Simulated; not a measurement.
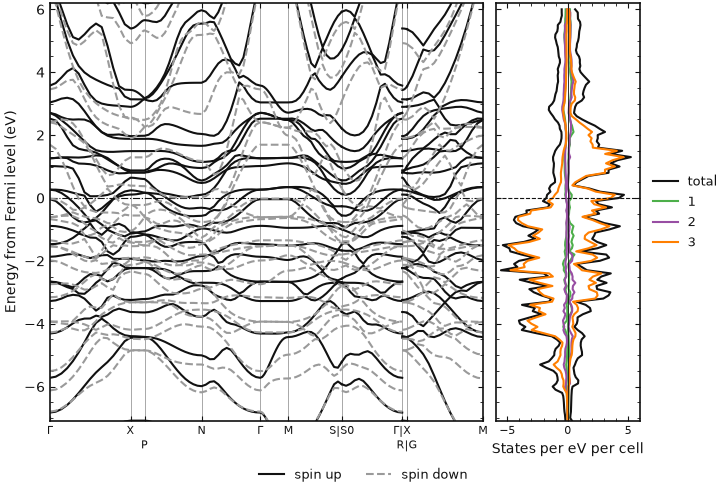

Band structure and density of states. Energies are counted from the Fermi level. The partial curves are projected on Löwdin-orthogonalised atomic shells. Spin-down states are drawn negative.

Structure: AlFe₃B, space group I4mm (No. 107), 5 atoms in the cell.

Computed with an electronic-structure code: DFT PBE, scalar-relativistic, plane waves, PAW, spin-polarised, 16×16×16 k mesh, Gaussian smearing of 0.1 eV.

**Assign each number in the legend. The candidates: Al 3p, B 2p, Fe 3d.**

1 is Al 3p; 2 is B 2p; 3 is Fe 3d.

**Is there a gap at the Fermi level?**

A metal: 2 spin-up and 3 spin-down bands cross the Fermi level along this path.

The structure is an invented one, so it need not be a known or stable phase.

The run behind this (5 atoms in its input, 2 SCF iterations) took 66 s on 4 threads of Intel Xeon Platinum 8488C (Sapphire Rapids), with a peak memory of 1.5 GiB. The host was shared with other jobs. The program was a development build.
